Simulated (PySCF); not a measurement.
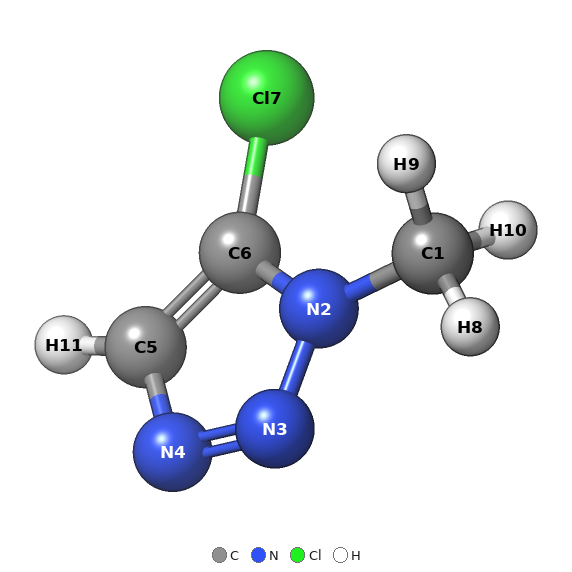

The computed structure is the end point of a GFN2-xTB optimisation. No frequency run is at hand to confirm it as a minimum. Method: B3LYP/pcJ-1 indirect spin-spin coupling, non-relativistic, gas phase (PySCF 2.14.0). Isotopes: 13C, 1H, 15N.

Give the spin–spin coupling constants of these pairs, with the number of bonds between them: C1/N3, N2/C5, N2/H8, N4/C6, N3/H9, N3/H10.

```csv
pair,bonds apart,J (Hz)
"C1, N3",2,−6.8
"N2, C5",2,−14.4
"N2, H8",2,2.1
"N4, C6",2,1.9
"N3, H9",3,−1.5
"N3, H10",3,−1.5
```

Cost: the B3LYP/pcJ-1 indirect spin-spin coupling run behind this (11 atoms in its input) took 93 s of wall time on one thread (processor not recorded).
